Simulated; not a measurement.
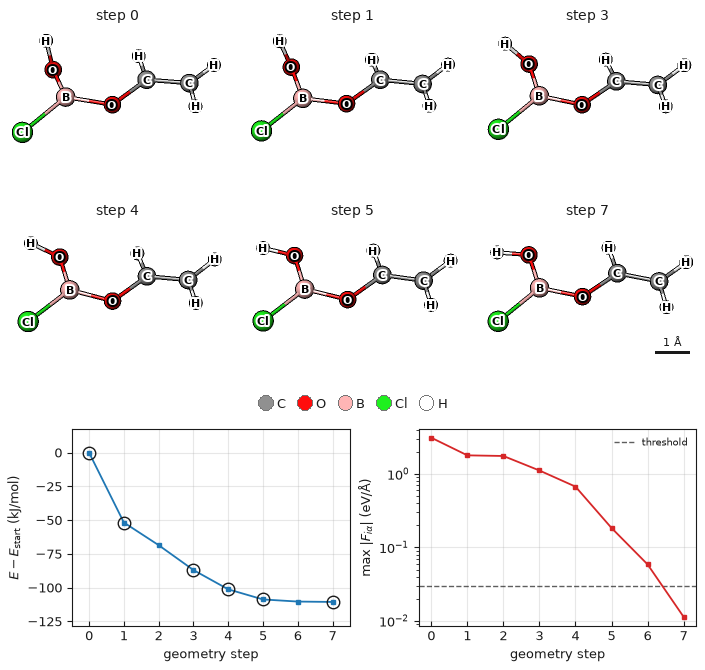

Frames of a relaxation of C$_{2}$H$_{4}$BClO$_{2}$ (coarse preliminary run), marked on the history of the run. The picture is a ball-and-stick view, seen from a free direction.

The start comes from a force field.

Level of theory: RKS PBE-D4/def2-SVP. Set-up: force threshold 0.03 eV/Å; at most 200 steps.

What happens along the run?

An H atom moves most after the best rigid fit: 0.84 Å. By element the largest moves are H 0.84 Å, O 0.44 Å, Cl 0.26 Å, B 0.19 Å, C 0.10 Å. Near-neighbour distances that change, for instance: B–O 1.501 → 1.366 Å, B–Cl 1.904 → 1.781 Å, H–O 1.023 → 0.973 Å, C–H 1.051 → 1.098 Å. Bond angles that change, for instance: B–O–H 101.6° → 112.2°, H–C–H 124.7° → 119.2°, C–C–H 116.2° → 121.1°. Among other motions, groups turn about B–O by about 90°. After 7 geometry steps the energy has fallen by 110.6 kJ/mol. Largest force component: 3.1 eV/Å at the start, 0.011 eV/Å at the end. The run took 9 s on 4 threads of Arm Neoverse V2 (shared host). From step 0 to 1: an H atom moves most (0.16 Å), energy −51.7 kJ/mol. From step 1 to 3: an H atom moves most (0.33 Å), energy −35.2 kJ/mol. From step 3 to 4: an H atom moves most (0.20 Å), energy −14.3 kJ/mol. From step 4 to 5: an H atom moves most (0.20 Å), energy −7.49 kJ/mol. From step 5 to 7: an H atom moves most (0.18 Å), energy −1.85 kJ/mol.
